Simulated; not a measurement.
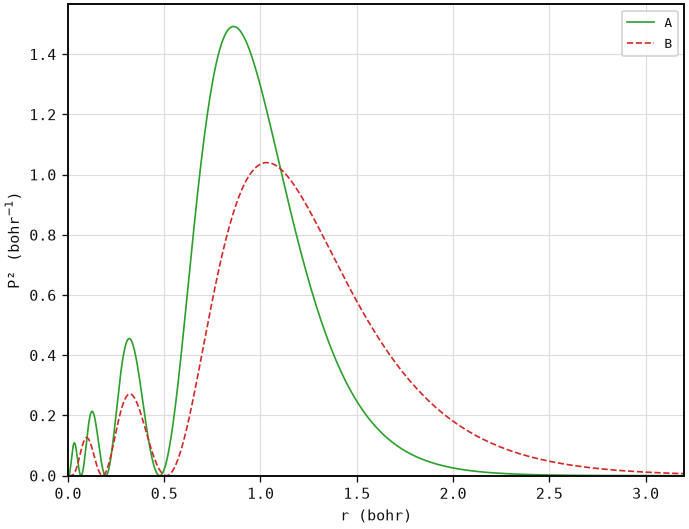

System: the bismuth ion Bi⁺, configuration [Xe] 4f14 5d10 6s2 6p2 (both spins equally filled). Computed with the in-house radial solver: scalar-relativistic Kohn-Sham, PBE, spin-polarised, spherical densities, point nucleus.

```
Z 83
configuration [Hg] 6p1 6p1
relativity scalar-relativistic
functional pbe,pbe
spin polarised
nucleus point
c 137.035999084
```

The plot shows the radial probability densities P² of 5d and 5p.

Question: Which curve belongs to which orbital?

Answer: A is 5p; B is 5d. 5p: outer maximum at 0.860 bohr, ⟨r⟩ = 0.948 bohr, 3 nodes, eigenvalue −104.0 eV; 5d: outer maximum at 1.03 bohr, ⟨r⟩ = 1.23 bohr, 2 nodes, eigenvalue −35.2 eV.

Run time: the run behind this took 0.37 s of wall time on one thread (processor not recorded).
